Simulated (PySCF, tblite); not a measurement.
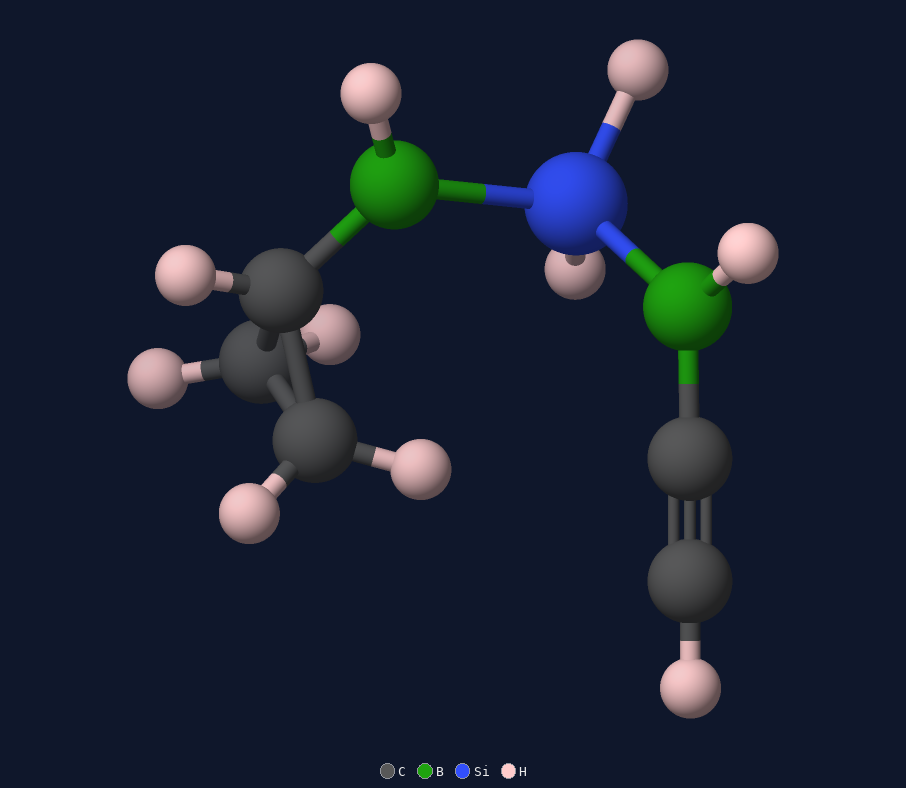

A ball-and-stick model of a molecule. Double and triple bonds are drawn as two and three sticks.

Computed geometry: GFN2-xTB optimisation. A GFN2-xTB frequency run at this geometry shows a minimum.

Describe the molecule.

Formula C₅H₁₀B₂Si. Its SMILES string is `C#CB[SiH2]BC1CC1`. Independent rings (smallest set): 1 of 3 members. Among its groups: alkyne, Si–H bond, B–H bond. The point group is C1. Coordination, clear cases only: 2 C linear; 2 B trigonal planar; 1 Si tetrahedral.

More results for the same structure follow; atom numbers are the same in all pictures, views and colours differ.

Shape

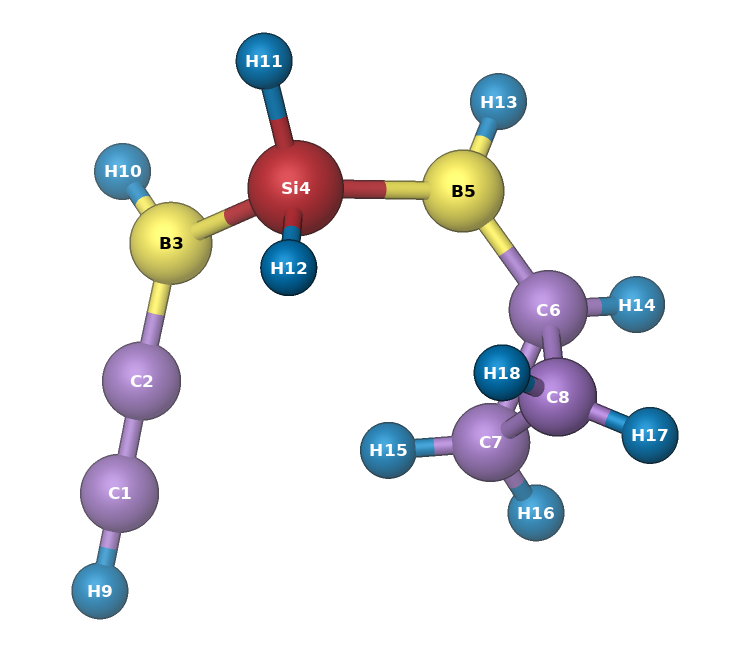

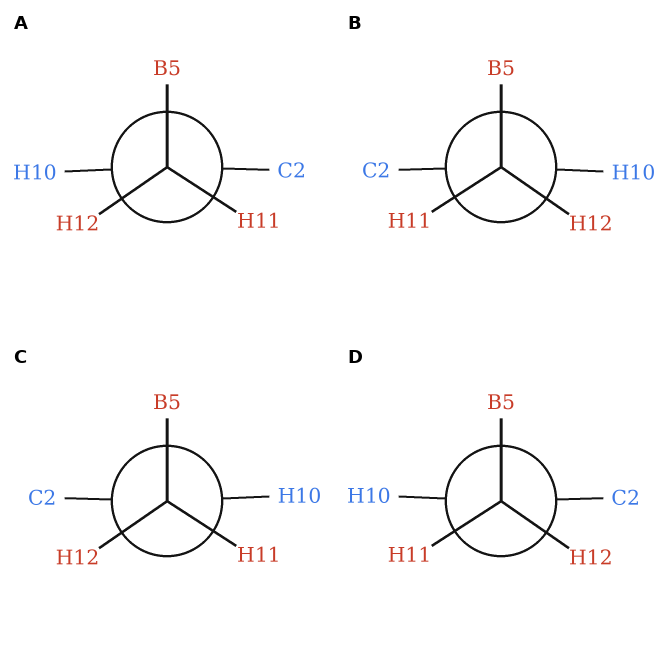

Depth is shown by fading: the farther an atom, the more it takes the colour of the background. Bonds that would overlap in a projection are set slightly apart. A GFN2-xTB frequency run at this geometry shows a minimum.

> Which Newman projection shows the view along Si4–B3, with Si4 in front?

D. The torsion angle B5–Si4–B3–C2 is 89°, about perpendicular.

NMR shielding

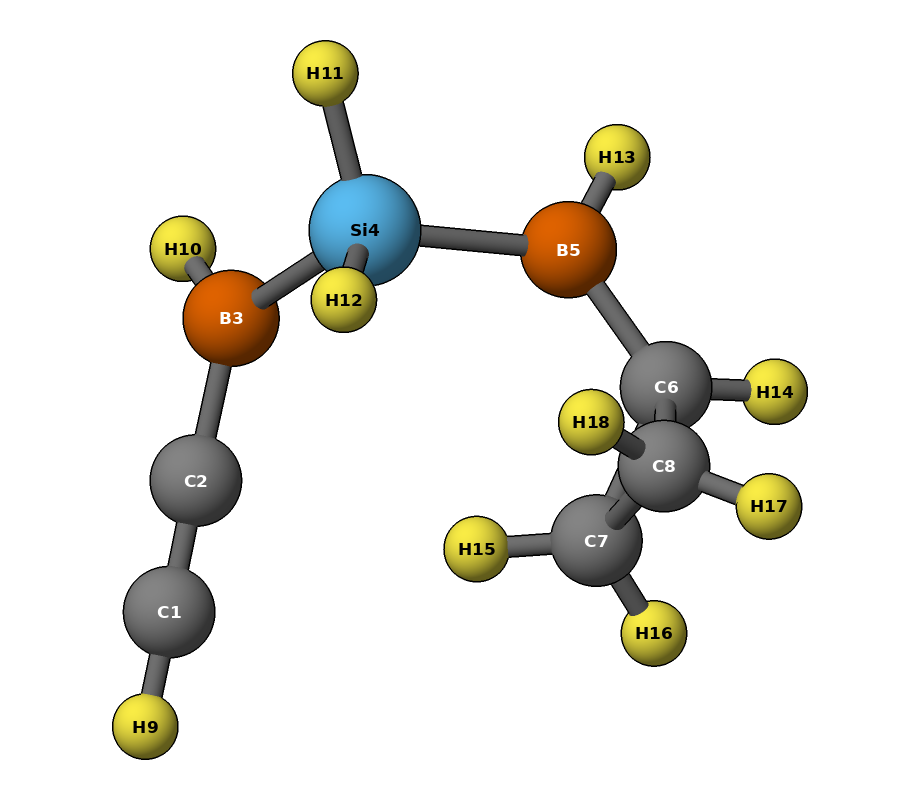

A GFN2-xTB frequency run at this geometry shows a minimum. Properties computed with GIAO PBE0/pcSseg-1 NMR shielding, non-relativistic, gas phase (PySCF 2.14.0). Principal shieldings σ11 ≤ σ22 ≤ σ33, span Ω = σ33 − σ11, skew κ = 3(σiso − σ22)/Ω.

> Which C atom has the most anisotropic shielding?

C2, with a span of 321 ppm.

Give the shielding tensors of the C atoms.

```tsv
atom	σ11	σ22	σ33	σiso	Ω	κ
C1	−5.1	18.2	29.0	14.0	34.1	−0.37
C2	−24.7	−22.7	296.3	82.9	321.0	0.99
C6	87.7	184.4	206.7	159.6	119.0	−0.63
C7	143.1	175.6	190.8	169.8	47.7	−0.36
C8	141.4	173.9	190.4	168.6	49.0	−0.33
```

Shieldings and span in ppm.

Dipole moment

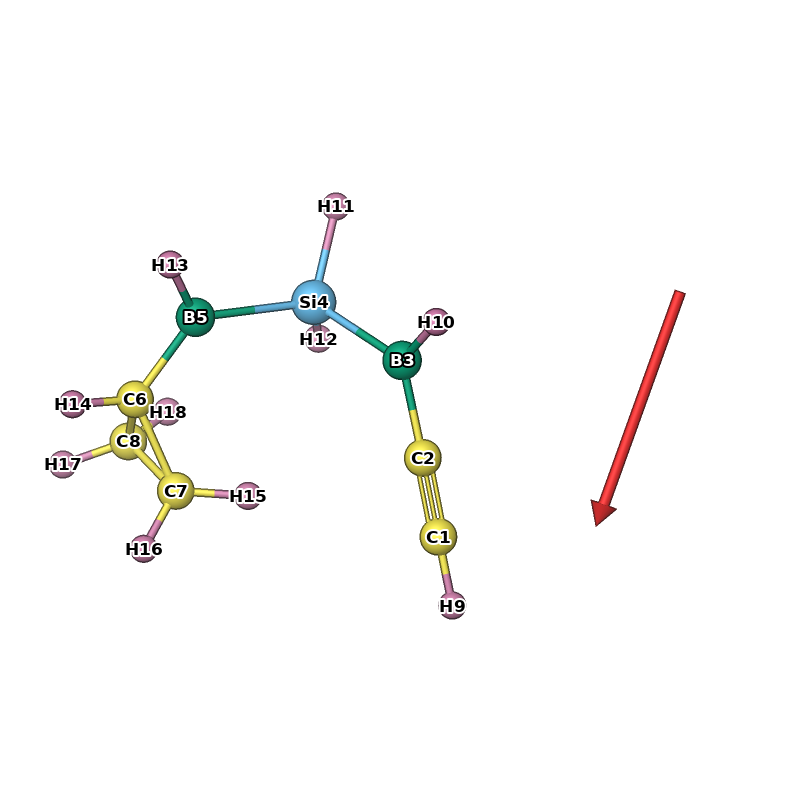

The arrow beside the molecule shows the direction of the dipole moment, from the negative to the positive end (its length means nothing). A GFN2-xTB frequency run at this geometry shows a minimum. Level of theory: PBE0/pcSseg-1, gas phase (PySCF 2.14.0).

> How large is the dipole moment?

2.22 D; it points from the side of H11 to the side of H16 (the outermost atoms at the two ends).

Ring current

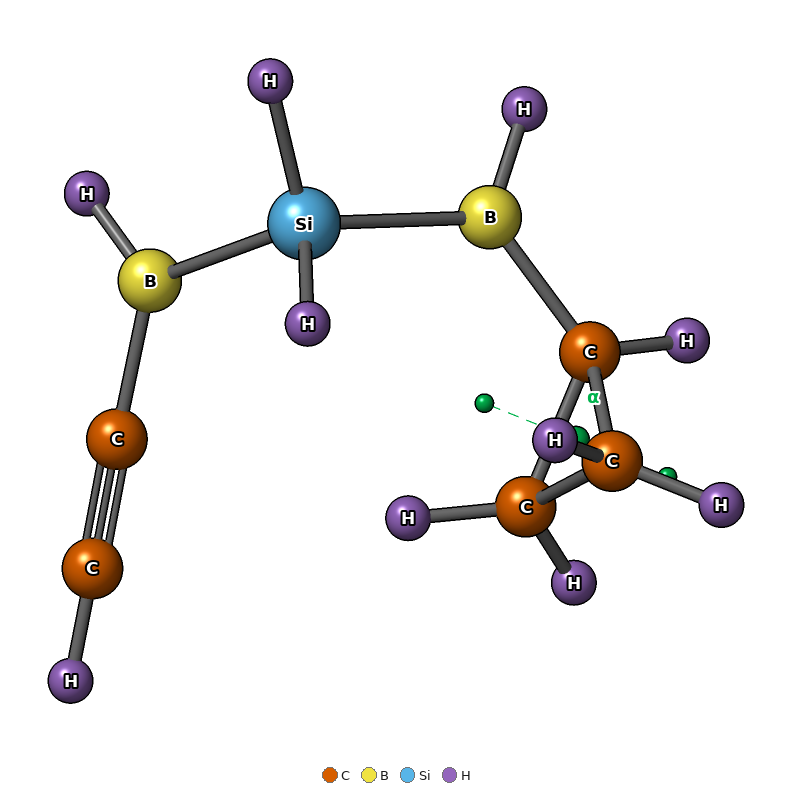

The small points mark where nucleus-independent chemical shifts (NICS) were computed: at the centre of each lettered ring and 1 Å above and below it. A GFN2-xTB frequency run at this geometry shows a minimum. Level of theory: GIAO PBE0/pcSseg-1 NMR shielding, non-relativistic, gas phase (PySCF 2.14.0).

Give NICS(0), NICS(1) and the out-of-plane component NICS(1)zz for each ring (means of the two sides).

```csv
ring,members,NICS(0),NICS(1),NICS(1)zz
α,C3,−42.6,−7.3,−25.0
```

Values in ppm.

The geometry is semi-empirical. Around B, Si such bond lengths and angles can be off by a tenth of an ångström or more and by several degrees, and values that hang on the shape move with them.

Wall-clock times with 18 atoms in the input: PBE0/pcSseg-1 NMR shielding in PySCF, 72 s, on one thread of Arm Neoverse N1. The hosts were shared, so the times are rough.
